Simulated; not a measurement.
**ClH$_{4}$NOSi: density, localisation and related maps**

Input file:

```
crystal:
  periodic: [false, false, false]
  atoms:
    - {symbol: Cl, position_ang: [-0.234713, -0.207030, 1.998672]}
    - {symbol: "N", position_ang: [-2.100199, -0.526724, -0.587191]}
    - {symbol: O, position_ang: [-0.078157, -2.327714, -0.045308]}
    - {symbol: Si, position_ang: [-0.499340, -0.724995, 0.002740]}
    - {symbol: H, position_ang: [-2.383428, 0.381373, -0.945177]}
    - {symbol: H, position_ang: [-2.877113, -0.985633, -0.118332]}
    - {symbol: H, position_ang: [0.369703, 0.164706, -0.801060]}
    - {symbol: H, position_ang: [-0.364812, -2.794377, -0.840430]}
basis:
  gaussian:
    orbitals: def2-TZVPD
hamiltonian:
  xc: {name: PBE0}
output: {forces: true, orbitals: {seedname: orbitals}}
```

Command:

```sh
dft run input.yaml --threads 2 --pin off --max-ram 4350MiB --events-out events.jsonl --progress --plain --runs-dir runs
```

Geometry: B3LYP-D3(BJ)/def2-SVP.

Computed with isolated molecule in a Gaussian basis; Kohn-Sham density functional theory, functional PBE0.

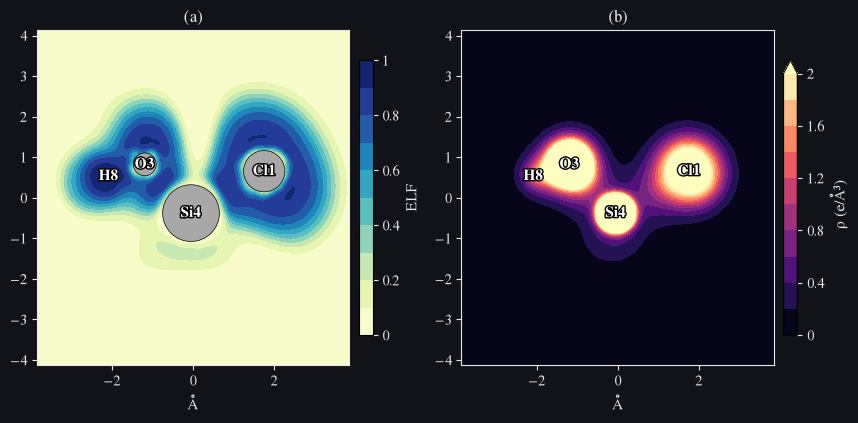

Figure 1. (a) electron localisation function; (b) electron density on the plane of atoms Cl1, Si4 and O3. Grey discs cover the atomic cores in the ELF map.

> What does the map show?

Atoms in the plane: Cl, O, Si and H.
Si–O (1.66 Å): the density is about 1.2 e/Å³ at the midpoint; the ELF peaks at about 0.85 between the atoms: a polar covalent bond.
Si–Cl (2.08 Å): ρ at the midpoint is about 0.88 e/Å³; the ELF peaks at about 0.85 between the atoms; a polar covalent bond.
O–H (0.97 Å): ρ is about 3.7 e/Å³ halfway; the ELF climbs to about 1 towards the hydrogen, as it does in any bond to H: a covalent bond by its length.
The ELF also peaks beside Cl1 and O3, away from the bonds: lone-pair regions.

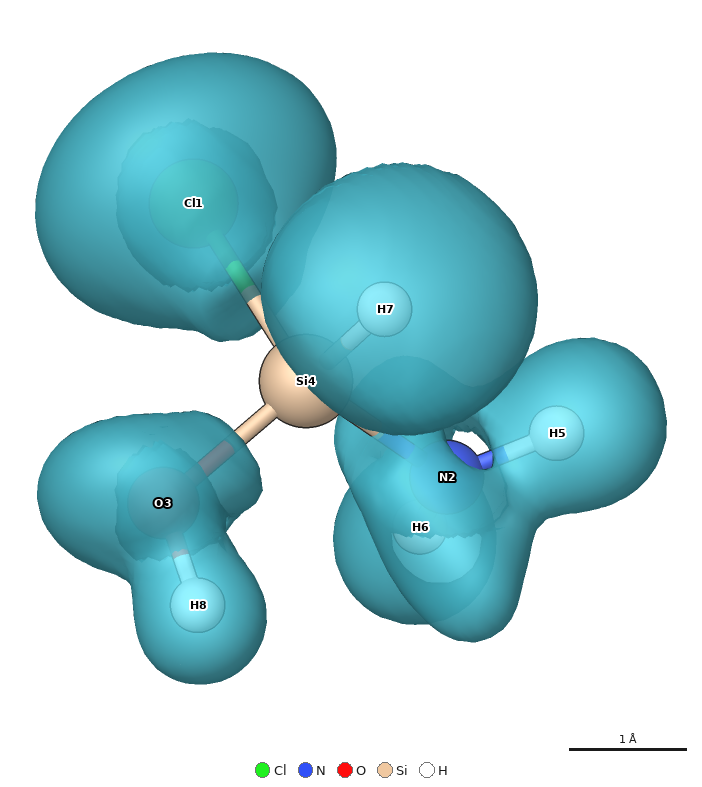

Figure 2. Isosurface of the ELF at 0.75 (cyan), seen at a tilt. Only the valence region is drawn (cores and ρ < 0.01 e/Å³ removed).

> What do the ELF domains correspond to?

The surface consists of one region around a hydrogen nucleus, one region on Cl in which the atom's valence shell and bonds are merged, one joined region spread over several atoms (H, N), in which their bonds and any lone pairs are merged and one joined region spread over several atoms (H, O), in which their bonds and any lone pairs are merged.


 Si–N (1.72 Å): the ELF peaks at about 0.90 between the atoms (a polar covalent bond).

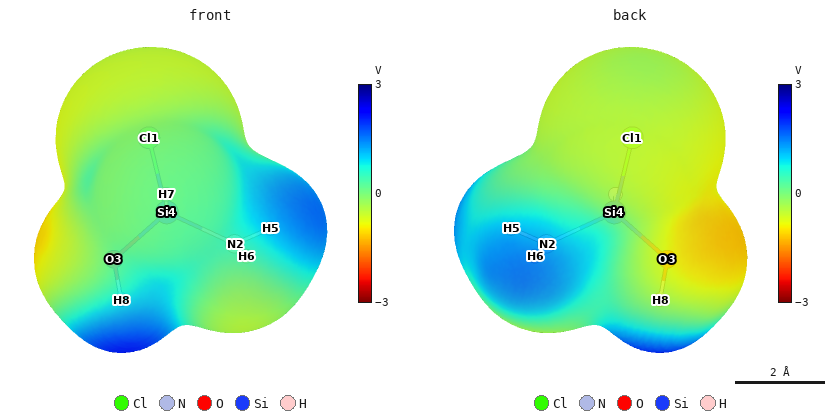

Figure 3. The electrostatic potential painted on the density surface at 0.001 e/bohr³, seen from the front and from behind; red is negative and blue positive.

> Which sites attract a positive test charge, and which a negative one?

A positive charge is drawn to the negative regions and a negative charge to the positive ones. The most negative region (about −1.2 V) lies over O3, the most positive (about +2.1 V) over H8. O3 is a likely acceptor of a hydrogen bond.

> What dipole moment does the calculation give?

Its dipole moment is 3.03 D.

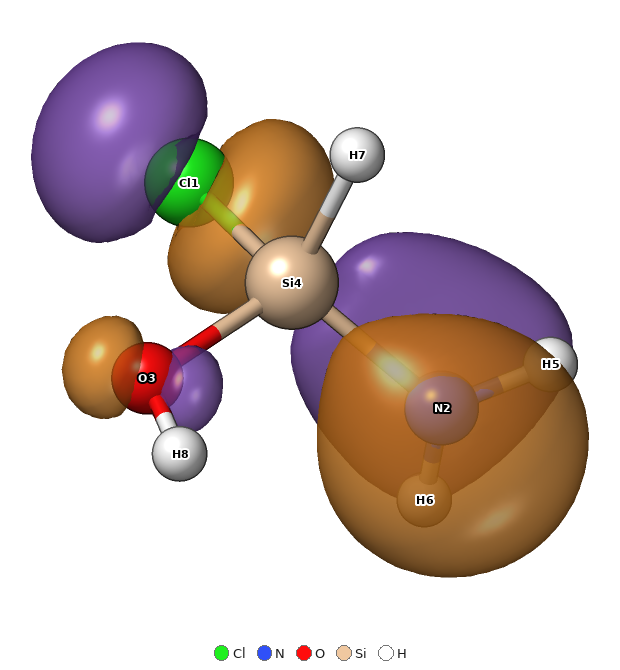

Figure 4. The HOMO at ±0.1 Å⁻³ᐟ² (orange and purple are the two phases), seen at a tilt.

> What is the character of this orbital?

By Hirshfeld shares it lies mainly on N2 (about 60 %), Cl1 (about 20 %) and Si4 (about 10 %). Its energy is −8.11 eV.

Cost: the run behind this (8 atoms in its input) took 6.9 s of wall time on 2 threads of AMD EPYC 7R43 (Zen 3). The host was shared, and the program was a development build.
